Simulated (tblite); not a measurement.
# CH5BOSi (SMILES [SiH3]C1BO1): IPEA1-xTB

Aim: the vertical ionisation energy of CH5BOSi at IPEA1-xTB, from 2 runs. 

The results are computed with tblite 0.8.0.

34 further runs of the same task are left out: 34 set aside as unsound or not needed.

### 1 The molecule

The species is CH5BOSi (9 atoms), meant as a singlet with charge 0. As SMILES, `[SiH3]C1BO1`. Geometry: relaxed at GFN2-xTB.

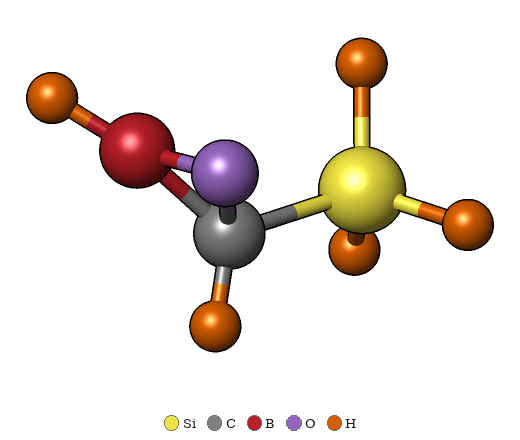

The structure, seen from a chosen angle (silicon yellow, carbon grey, boron red, oxygen purple, hydrogen orange).

### 2 Energy and forces at IPEA1-xTB

Input file run.py:

```python
# IPEA1-xTB energy and gradient
import json
import numpy as np
from tblite.interface import Calculator

symbols = ["Si", "C", "B", "O", "H", "H", "H", "H", "H"]
numbers = np.array([14, 6, 5, 8, 1, 1, 1, 1, 1])
positions = np.array([
    [0.196620, 1.253740, -0.352880],
    [0.245200, -0.625610, -0.221510],
    [-0.702870, -1.474270, 0.603920],
    [0.400300, -1.074700, 1.190710],
    [-0.021740, 1.574520, -1.765720],
    [-0.903890, 1.758960, 0.471490],
    [1.460840, 1.827130, 0.114840],
    [0.969340, -1.136370, -0.853710],
    [-1.643800, -2.103400, 0.812860],
]) / 0.5291772

calculator = Calculator("IPEA1-xTB", numbers, positions, charge=0, uhf=0)
calculator.set("accuracy", 0.1)
calculator.add("spin-polarization", 1.0)
result = calculator.singlepoint()

print(f"total energy: {result.get('energy') * 627.5095:.8f} kcal/mol")
eps = np.atleast_2d(result.get("orbital-energies")) * 27.211386
occ = np.atleast_2d(result.get("orbital-occupations"))
filled = occ.sum(axis=0) if eps.shape[0] == 1 else occ[0]
homo = np.nonzero(filled > 0.5)[0].max()
print("  MO   occupation   energy/eV")
for i in range(max(0, homo - 4), min(eps.shape[1], homo + 5)):
    print(f"{i + 1:4d} {filled[i]:10.4f} {eps[0, i]:12.4f}")
mu = result.get("dipole") * 2.541746
print(f"|mu|: {np.linalg.norm(mu):.4f} D, components " + " ".join(f"{c:.4f}" for c in mu))
q = result.get("charges")
g = result.get("gradient")
print("atom     charge      dE/dx        dE/dy        dE/dz   (Eh/bohr)")
for i, s in enumerate(symbols):
    print(f"{s:<2}{i + 1:<3} {q[i]:9.4f} {g[i, 0]:12.7f} {g[i, 1]:12.7f} {g[i, 2]:12.7f}")
print(f"gradient norm {np.linalg.norm(g):.6f} Eh/bohr")
out = {k: np.asarray(result.get(k)).tolist() for k in ("energy", "gradient", "charges", "dipole", "orbital-energies", "orbital-occupations")}
out.update(symbols=symbols, positions=(positions * 0.529177210903).tolist())
json.dump(out, open("results.json", "w"))
```

The run is started by

```
python run.py
```

The program printed:

```text
------------------------------------------------------------
  cycle        total energy    energy error   density error
------------------------------------------------------------
      1     -13.29718563684  -1.3468527E+01   3.3905292E-01
      2     -13.38210670822  -8.4921071E-02   2.0996240E-01
      3     -13.35872116979   2.3385538E-02   1.0772706E-01
      4     -13.41811535309  -5.9394183E-02   7.5637413E-03
      5     -13.41826881142  -1.5345833E-04   4.3706525E-03
      6     -13.41844157508  -1.7276366E-04   1.6174937E-03
      7     -13.41844539940  -3.8243211E-06   3.7354496E-04
      8     -13.41844594664  -5.4724065E-07   8.4720033E-05
      9     -13.41844594528   1.3623627E-09   6.2524429E-05
     10     -13.41844596174  -1.6458619E-08   1.8861844E-05
     11     -13.41844596318  -1.4434711E-09   6.3023080E-07
------------------------------------------------------------

 total:                                   0.008 sec
total energy: -8420.20231713 kcal/mol
  MO   occupation   energy/eV
   7     1.0000     -15.7277
   8     1.0000     -13.5783
   9     1.0000     -13.3919
  10     1.0000     -12.9880
  11     1.0000     -12.3809
  12     0.0000      -6.9018
  13     0.0000      -5.9929
  14     0.0000      -5.6898
  15     0.0000      -5.3207
|mu|: 0.9281 D, components -0.1655 -0.5446 -0.7331
atom     charge      dE/dx        dE/dy        dE/dz   (Eh/bohr)
Si1      0.1728   -0.0007217   -0.0109028   -0.0028797
C 2     -0.0169   -0.0100094   -0.0315730    0.0469868
B 3      0.0509    0.0057670    0.0118609   -0.0114145
O 4     -0.1900    0.0011331    0.0050370   -0.0311953
H 5     -0.0416   -0.0024101    0.0018627   -0.0133402
H 6     -0.0427   -0.0105389    0.0043024    0.0077077
H 7     -0.0414    0.0120680    0.0047398    0.0045052
H 8      0.0692   -0.0039474    0.0072543    0.0043557
H 9      0.0397    0.0086595    0.0074186   -0.0047257
gradient norm 0.074436 Eh/bohr
```

Wall time 0.14 s (1 thread of Intel Xeon at 2.70GHz, shared host).

### 3 The doublet cation at the same level

Input file input.xyz:

```xyz
9
start geometry
Si     0.196620     1.253740    -0.352880
C      0.245200    -0.625610    -0.221510
B     -0.702870    -1.474270     0.603920
O      0.400300    -1.074700     1.190710
H     -0.021740     1.574520    -1.765720
H     -0.903890     1.758960     0.471490
H      1.460840     1.827130     0.114840
H      0.969340    -1.136370    -0.853710
H     -1.643800    -2.103400     0.812860
```

Input file calc.py:

```python
import json
import numpy as np
from tblite.interface import Calculator
from tblite.interface import symbols_to_numbers

symbols = list(map(str, np.loadtxt("input.xyz", skiprows=2, usecols=0, dtype=str, ndmin=1)))
numbers = np.array(symbols_to_numbers(symbols))
positions = np.loadtxt("input.xyz", skiprows=2, usecols=(1, 2, 3), ndmin=2) / 0.529177210903

calc = Calculator("IPEA1-xTB", numbers, positions, charge=1, uhf=1)
calc.set("verbosity", 0)
calc.set("accuracy", 0.1)
calc.add("spin-polarization", 1.0)
wfn = calc.singlepoint()

print(f"total energy: {wfn.get('energy') * 627.5095:.8f} kcal/mol")
eps = np.atleast_2d(wfn.get("orbital-energies")) * 27.211386
occ = np.atleast_2d(wfn.get("orbital-occupations"))
filled = occ.sum(axis=0) if eps.shape[0] == 1 else occ[0]
homo = np.nonzero(filled > 0.5)[0].max()
print("  MO   occupation   energy/eV")
for i in range(max(0, homo - 4), min(eps.shape[1], homo + 5)):
    print(f"{i + 1:4d} {filled[i]:10.4f} {eps[0, i]:12.4f}")
mu = wfn.get("dipole") * 2.541746
print(f"Dipole moment: {np.linalg.norm(mu):.4f} D, components " + " ".join(f"{c:.4f}" for c in mu))
q = wfn.get("charges")
g = wfn.get("gradient")
print("atom     charge      dE/dx        dE/dy        dE/dz   (Eh/bohr)")
for i, s in enumerate(symbols):
    print(f"{s:<2}{i + 1:<3} {q[i]:9.4f} {g[i, 0]:12.7f} {g[i, 1]:12.7f} {g[i, 2]:12.7f}")
print(f"gradient norm {np.linalg.norm(g):.6f} Eh/bohr")
out = {k: np.asarray(wfn.get(k)).tolist() for k in ("energy", "gradient", "charges", "dipole", "orbital-energies", "orbital-occupations")}
out.update(symbols=symbols, positions=(positions * 0.529177210903).tolist())
json.dump(out, open("results.json", "w"))
```

The run is started by

```
python calc.py
```

The program printed:

```text
total energy: -8078.49077474 kcal/mol
  MO   occupation   energy/eV
   7     1.0000     -20.5808
   8     1.0000     -18.6109
   9     1.0000     -17.6521
  10     1.0000     -17.5777
  11     1.0000     -17.4785
  12     0.0000     -11.9848
  13     0.0000     -10.8524
  14     0.0000     -10.4345
  15     0.0000     -10.1759
Dipole moment: 1.4720 D, components 1.3260 -0.2915 -0.5688
atom     charge      dE/dx        dE/dy        dE/dz   (Eh/bohr)
Si1      0.4224    0.0144485   -0.0287096    0.0057362
C 2      0.0781   -0.0236568    0.0087200    0.0128491
B 3      0.1531    0.0193192    0.0033621   -0.0313793
O 4     -0.0906   -0.0012634   -0.0007043    0.0161422
H 5      0.0202   -0.0019040    0.0030712   -0.0094137
H 6      0.0208   -0.0070112    0.0042210    0.0043629
H 7      0.0906    0.0020142    0.0100627    0.0000959
H 8      0.1744   -0.0153523   -0.0081570    0.0030766
H 9      0.1309    0.0134057    0.0081339   -0.0014699
gradient norm 0.065964 Eh/bohr
```

Wall time 0.17 s (1 thread of Intel Xeon at 2.70GHz, shared host).

### 4 What came out

Level: IPEA1-xTB.

| quantity | value |
| --- | --- |
| singlet CH5BOSi: total energy | -13.41845 Eh |
| singlet CH5BOSi: dipole moment | 0.93 D |
| singlet CH5BOSi: HOMO energy | -12.38 eV |
| singlet CH5BOSi: LUMO energy | -6.90 eV |
| singlet CH5BOSi: HOMO–LUMO gap | 5.48 eV |
| singlet CH5BOSi: largest force on an atom | 2.956 eV/Å |
| doublet cation: total energy | -12.87389 Eh |
| doublet cation: HOMO energy (as the program lists it) | -17.48 eV |
| doublet cation: LUMO energy (as the program lists it) | -11.98 eV |
| doublet cation: largest force on an atom | 1.903 eV/Å |
| vertical ionisation energy (to the doublet cation) | 14.818 eV |

In words: The vertical ionisation energy comes to 14.82 eV (1430 kJ/mol). The largest force (singlet CH5BOSi) is 2.96 eV/Å: the shape isn't a stationary point for this species at this level. No empirical shift is applied, and without it xTB methods put this difference several eV too high.
